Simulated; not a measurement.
# ClFH3PSSi: an energy map over angle S4–Si2–P3 and dihedral S4–Si2–P3–H6

How does the energy of ClFH3PSSi, SMILES F[Si](P)(S)Cl change over two coordinates at once? A grid of runs gives the map.

The runs use an electronic-structure code; RHF/def2-SVP.

## Step 1: The starting structure

SMILES `F[Si](P)(S)Cl`, 8 atoms, charge 0, spin multiplicity 1.

Atoms are counted from 1 here; the program's logs count them from 0.

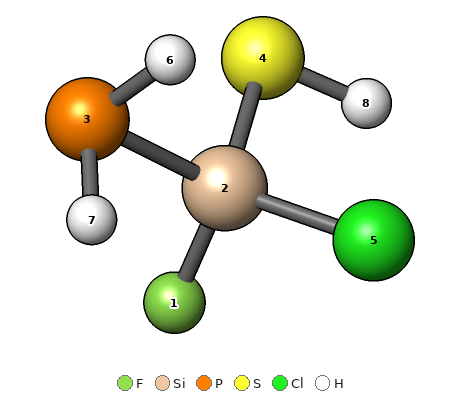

As it starts; colours as in the key; atoms are numbered from 1 in the order of the file.

As a file:

```xyz
8
ClFH3PSSi
F    -0.6366   -1.1842    1.5265
Si   -0.0053   -0.4132    0.2284
P    -1.1326    1.5236   -0.0261
S    -0.2796   -1.5453   -1.5662
Cl    2.0241   -0.2297    0.6382
H    -0.0389    2.1039   -0.7619
H    -0.6483    2.0195    1.2374
H     0.8094   -2.3317   -1.3322
```

This geometry comes from a loose relaxation at PBE in a small basis, which is not shown.

## Step 2: Geometry optimisation

Input file input.yaml:

```yaml
crystal:
  periodic: [false, false, false]
  atoms:
    - { symbol: F, position_ang: [-0.636557, -1.18415, 1.526495] }
    - { symbol: Si, position_ang: [-0.005349, -0.413152, 0.228425] }
    - { symbol: P, position_ang: [-1.132571, 1.523596, -0.026052] }
    - { symbol: S, position_ang: [-0.279646, -1.545315, -1.566151] }
    - { symbol: Cl, position_ang: [2.024066, -0.229697, 0.638226] }
    - { symbol: H, position_ang: [-0.038878, 2.103897, -0.761901] }
    - { symbol: H, position_ang: [-0.648257, 2.019522, 1.237381] }
    - { symbol: H, position_ang: [0.809393, -2.331701, -1.332223] }
basis:
  gaussian: { orbitals: def2-SVP }
hamiltonian:
  xc: hf
output:
  forces: true
relax:
  f_tol: 0.003
  max_steps: 120
```

On the command line:

```
dft run input.yaml --threads 1 --pin off --max-ram 2560MiB --backend cpu --events-out ev --progress --plain --runs-dir out
```

The program printed (excerpt; [...] marks lines left out):

```text
Warning: RAYON_NUM_THREADS=1 ignored (pool sized by the plan → 1); use --threads N
[...]
Functional definition: HF
[...]
994 factors; integrals over basis functions are off by at most 2.4e-4 eV
[...]
mean field -43197.64687463 eV, -1587.4842422260 hartree, gradient 1.2e-5 eV, S^2 0.000000; 0 other end points of the search recorded, 0 dependent functions left out
[...]
reference -43197.64687463 eV, -1587.4842422260 hartree; 37, 37 occupied and 64, 64 virtual orbitals, 994 factors
relax step   1: F+E_penalty+E_count = -43197.64687463 eV  Δ(F+E_penalty+E_count) = +0.000e0 eV  max|allowed force component| = 1.117e0 eV/Å  Δτ_max = 0.0000 Å  (28 SCF iters, accepted)
[...]
relax step   4: F+E_penalty+E_count = -43197.72666096 eV  Δ(F+E_penalty+E_count) = -4.836e-3 eV  max|allowed force component| = 8.252e-2 eV/Å  Δτ_max = 0.0141 Å  (24 SCF iters, accepted)
[...]
relax step   7: F+E_penalty+E_count = -43197.72797359 eV  Δ(F+E_penalty+E_count) = -1.690e-4 eV  max|allowed force component| = 1.879e-2 eV/Å  Δτ_max = 0.0160 Å  (24 SCF iters, accepted)
[...]
relax step  10: F+E_penalty+E_count = -43197.72803367 eV  Δ(F+E_penalty+E_count) = -2.066e-5 eV  max|allowed force component| = 9.206e-3 eV/Å  Δτ_max = 0.0019 Å  (18 SCF iters, accepted)
[...]
relax step  12: F+E_penalty+E_count = -43197.72804438 eV  Δ(F+E_penalty+E_count) = -1.654e-6 eV  max|allowed force component| = 3.091e-3 eV/Å  Δτ_max = 0.0036 Å  (18 SCF iters, accepted)
[...]
relax step  13: F+E_penalty+E_count = -43197.72804497 eV  Δ(F+E_penalty+E_count) = -5.952e-7 eV  max|allowed force component| = 1.142e-3 eV/Å  Δτ_max = 0.0014 Å  (18 SCF iters, accepted)
994 factors; integrals over basis functions are off by at most 2.3e-4 eV
mean field -43197.72804497 eV, -1587.4872251810 hartree, gradient 1.3e-5 eV, S^2 0.000000; 1 other end points of the search recorded, 0 dependent functions left out
[...]
reference -43197.72804497 eV, -1587.4872251810 hartree; 37, 37 occupied and 64, 64 virtual orbitals, 994 factors
Total energy: -43197.72804497 eV, -1587.4872251810 hartree
Atom 0 at    -0.615573    -1.186095     1.478480 Å, force    -0.000138    -0.000502     0.000399 eV/Å
Atom 1 at     0.017544    -0.416231     0.221703 Å, force     0.000057     0.000957    -0.000086 eV/Å
Atom 2 at    -1.092400     1.526760     0.003870 Å, force    -0.000371     0.001142    -0.000468 eV/Å
Atom 3 at    -0.231212    -1.541891    -1.564426 Å, force    -0.000191     0.000381     0.000187 eV/Å
Atom 4 at     2.021569    -0.233103     0.668330 Å, force     0.000528    -0.000434    -0.000151 eV/Å
Atom 5 at    -0.098190     2.155585    -0.775845 Å, force    -0.000172    -0.000630     0.000246 eV/Å
Atom 6 at    -0.667588     2.047910     1.245122 Å, force    -0.000029    -0.000753    -0.000242 eV/Å
Atom 7 at     0.758050    -2.409936    -1.333034 Å, force     0.000316    -0.000162     0.000116 eV/Å
Dipole moment:     0.169237     0.150874    -0.125358 e Å
```

Run time: 73 s. Hardware: 1 thread of Arm Neoverse N1, shared host; peak memory 0.21 GiB.

The steps of the relaxation: (the energy doesn't fall at every step)

```tsv
step	energy from step 1 (eV)	largest force component (eV/Å)
1	0.0000	1.1166
2	0.0055	0.7392
3	-0.0750	0.3332
4	-0.0798	0.0825
5	-0.0806	0.0321
6	-0.0809	0.0379
7	-0.0811	0.0188
8	-0.0811	0.0072
9	-0.0811	0.0277
10	-0.0812	0.0092
11	-0.0812	0.0020
12	-0.0812	0.0031
13	-0.0812	0.0011
```

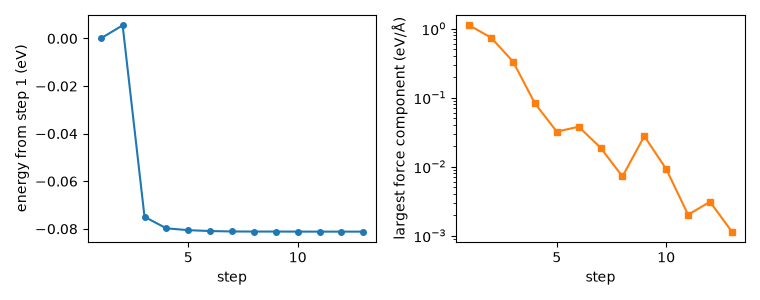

Energy and force, step by step.

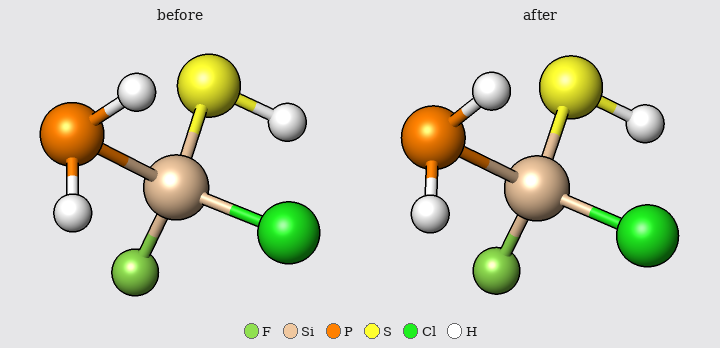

Before and after, at one scale.

Distances of close pairs at the start and the end, largest changes first:

```tsv
bond	before (Å)	after (Å)	change (Å)
F1–Si2	1.636	1.604	-0.032
P3–H7	1.441	1.412	-0.029
P3–H6	1.440	1.411	-0.029
S4–H8	1.363	1.336	-0.027
Si2–Cl5	2.078	2.061	-0.017
Si2–S4	2.140	2.126	-0.014
Si2–P3	2.255	2.248	-0.007
```

## Step 3: Setting up the map

- angle S4–Si2–P3: 15 values from 83.6 to 133.6 °
- dihedral S4–Si2–P3–H6: 15 values from −180 to 156 °, periodic

Nothing else is relaxed (all other coordinates rigid). Energies count from the relaxed molecule at the same level. Points are written as (first, second).

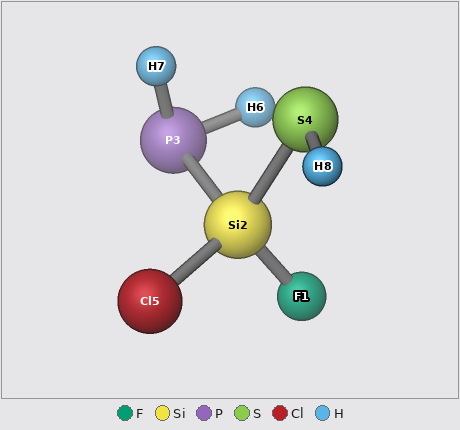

The geometry at (97.9°, 60°).

Of the runs on the grid, 3 are shown in the steps below; the others differ only in the two coordinates.

## Step 4: Point (97.9°, 60°)

Input file input.yaml:

```yaml
crystal:
  periodic: [false, false, false]
  atoms:
    - { symbol: F, position_ang: [-0.615573, -1.186095, 1.47848] }
    - { symbol: Si, position_ang: [0.017544, -0.416231, 0.221703] }
    - { symbol: P, position_ang: [-1.0924, 1.52676, 0.00387] }
    - { symbol: S, position_ang: [-0.447346, -1.233643, -1.684855] }
    - { symbol: Cl, position_ang: [2.021569, -0.233103, 0.66833] }
    - { symbol: H, position_ang: [-2.357197, 0.930933, -0.188772] }
    - { symbol: H, position_ang: [-0.787195, 1.686951, -1.365056] }
    - { symbol: H, position_ang: [0.486599, -2.189257, -1.669536] }
basis:
  gaussian: { orbitals: def2-SVP }
hamiltonian:
  xc: hf
output:
  forces: true
```

On the command line:

```
dft run input.yaml --threads 1 --pin off --max-ram 2560MiB --backend cpu --events-out ev --progress --plain --runs-dir out
```

The program printed (excerpt; [...] marks lines left out):

```text
Warning: RAYON_NUM_THREADS=1 ignored (pool sized by the plan → 1); use --threads N
[...]
Functional definition: HF
[...]
929 factors; integrals over basis functions are off by at most 1.2e-3 eV
[...]
mean field -43197.48552046 eV, -1587.4783125695 hartree, gradient 1.1e-5 eV, S^2 0.000000; 0 other end points of the search recorded, 0 dependent functions left out
[...]
reference -43197.48552046 eV, -1587.4783125695 hartree; 37, 37 occupied and 64, 64 virtual orbitals, 929 factors
Total energy: -43197.48552046 eV, -1587.4783125695 hartree
Atom 0 at    -0.615573    -1.186095     1.478480 Å, force     0.105535    -0.206078    -0.214750 eV/Å
Atom 1 at     0.017544    -0.416231     0.221703 Å, force    -0.548436     0.640113    -0.184927 eV/Å
Atom 2 at    -1.092400     1.526760     0.003870 Å, force     0.055783     0.738778     0.472528 eV/Å
Atom 3 at    -0.447346    -1.233643    -1.684855 Å, force     0.694471    -0.702486     0.305772 eV/Å
Atom 4 at     2.021569    -0.233103     0.668330 Å, force    -0.287485    -0.104501    -0.247480 eV/Å
Atom 5 at    -2.357197     0.930933    -0.188772 Å, force     0.057538    -0.133312     0.003367 eV/Å
Atom 6 at    -0.787195     1.686951    -1.365056 Å, force     0.003675    -0.000537     0.086634 eV/Å
Atom 7 at     0.486599    -2.189257    -1.669536 Å, force    -0.081081    -0.231978    -0.221145 eV/Å
Dipole moment:     0.055780    -0.136341    -0.325365 e Å
```

It took 3.5 s on 1 thread of Arm Neoverse N1, shared host; peak memory 0.19 GiB.

On the map this point reads 5.6 kcal/mol.

## Step 5: Point (108.6°, −60°)

Input file input.yaml:

```yaml
crystal:
  periodic: [false, false, false]
  atoms:
    - { symbol: F, position_ang: [-0.615573, -1.186095, 1.47848] }
    - { symbol: Si, position_ang: [0.017544, -0.416231, 0.221703] }
    - { symbol: P, position_ang: [-1.0924, 1.52676, 0.00387] }
    - { symbol: S, position_ang: [-0.230558, -1.542748, -1.563977] }
    - { symbol: Cl, position_ang: [2.021569, -0.233103, 0.66833] }
    - { symbol: H, position_ang: [-0.360732, 1.967044, -1.119804] }
    - { symbol: H, position_ang: [-0.323047, 2.213635, 0.967752] }
    - { symbol: H, position_ang: [0.758832, -2.410481, -1.331962] }
basis:
  gaussian: { orbitals: def2-SVP }
hamiltonian:
  xc: hf
output:
  forces: true
```

On the command line:

```
dft run input.yaml --threads 1 --pin off --max-ram 2560MiB --backend cpu --events-out ev --progress --plain --runs-dir out
```

The program printed (excerpt; [...] marks lines left out):

```text
Warning: RAYON_NUM_THREADS=1 ignored (pool sized by the plan → 1); use --threads N
[...]
Functional definition: HF
[...]
928 factors; integrals over basis functions are off by at most 9.4e-4 eV
[...]
mean field -43197.71408781 eV, -1587.4867122648 hartree, gradient 1.2e-5 eV, S^2 0.000000; 0 other end points of the search recorded, 0 dependent functions left out
[...]
reference -43197.71408781 eV, -1587.4867122648 hartree; 37, 37 occupied and 64, 64 virtual orbitals, 928 factors
Total energy: -43197.71408781 eV, -1587.4867122648 hartree
Atom 0 at    -0.615573    -1.186095     1.478480 Å, force     0.042505    -0.000348     0.008231 eV/Å
Atom 1 at     0.017544    -0.416231     0.221703 Å, force    -0.013616    -0.006166    -0.017366 eV/Å
Atom 2 at    -1.092400     1.526760     0.003870 Å, force    -0.006669     0.023895     0.002355 eV/Å
Atom 3 at    -0.230558    -1.542748    -1.563977 Å, force    -0.006545    -0.030711    -0.026689 eV/Å
Atom 4 at     2.021569    -0.233103     0.668330 Å, force    -0.006459     0.000967     0.004820 eV/Å
Atom 5 at    -0.360732     1.967044    -1.119804 Å, force     0.035094     0.003039     0.018964 eV/Å
Atom 6 at    -0.323047     2.213635     0.967752 Å, force    -0.034250     0.013753     0.001649 eV/Å
Atom 7 at     0.758832    -2.410481    -1.331962 Å, force    -0.010060    -0.004430     0.008036 eV/Å
Dipole moment:     0.181386     0.149489    -0.174857 e Å
```

It took 3.5 s on 1 thread of Arm Neoverse N1, shared host; peak memory 0.19 GiB.

Energy on the map's scale: 0.32 kcal/mol.

## Step 6: The run at (108.6°, −84°)

input.yaml: that of step 5 with these lines changed.

```diff
@@ -8,4 +8,4 @@
     - { symbol: Cl, position_ang: [2.021569, -0.233103, 0.66833] }
-    - { symbol: H, position_ang: [-0.360732, 1.967044, -1.119804] }
-    - { symbol: H, position_ang: [-0.323047, 2.213635, 0.967752] }
+    - { symbol: H, position_ang: [-0.051826, 2.193026, -0.678131] }
+    - { symbol: H, position_ang: [-0.760583, 2.000016, 1.291774] }
     - { symbol: H, position_ang: [0.758832, -2.410481, -1.331962] }
```

On the command line:

```
dft run input.yaml --threads 1 --pin off --max-ram 2560MiB --backend cpu --events-out ev --progress --plain --runs-dir out
```

The program printed (excerpt; [...] marks lines left out):

```text
Warning: RAYON_NUM_THREADS=1 ignored (pool sized by the plan → 1); use --threads N
[...]
Functional definition: HF
[...]
928 factors; integrals over basis functions are off by at most 1.0e-3 eV
[...]
mean field -43197.72706211 eV, -1587.4871890616 hartree, gradient 1.2e-5 eV, S^2 0.000000; 0 other end points of the search recorded, 0 dependent functions left out
[...]
reference -43197.72706211 eV, -1587.4871890616 hartree; 37, 37 occupied and 64, 64 virtual orbitals, 928 factors
Total energy: -43197.72706211 eV, -1587.4871890616 hartree
Atom 0 at    -0.615573    -1.186095     1.478480 Å, force    -0.009530    -0.005388    -0.001196 eV/Å
Atom 1 at     0.017544    -0.416231     0.221703 Å, force     0.004915    -0.004996     0.006093 eV/Å
Atom 2 at    -1.092400     1.526760     0.003870 Å, force    -0.001733     0.007982    -0.001815 eV/Å
Atom 3 at    -0.230558    -1.542748    -1.563977 Å, force     0.002966     0.007229     0.004853 eV/Å
Atom 4 at     2.021569    -0.233103     0.668330 Å, force     0.002953     0.000652    -0.000859 eV/Å
Atom 5 at    -0.051826     2.193026    -0.678131 Å, force    -0.008971     0.000034    -0.006004 eV/Å
Atom 6 at    -0.760583     2.000016     1.291774 Å, force     0.008497    -0.004289    -0.000473 eV/Å
Atom 7 at     0.758832    -2.410481    -1.331962 Å, force     0.000904    -0.001224    -0.000598 eV/Å
Dipole moment:     0.164789     0.149915    -0.113878 e Å
```

Run time: 3.5 s. Hardware: 1 thread of Arm Neoverse N1, shared host; peak memory 0.19 GiB.

On the map this point reads 0.023 kcal/mol.

(Part 1 of 2 ends here.)
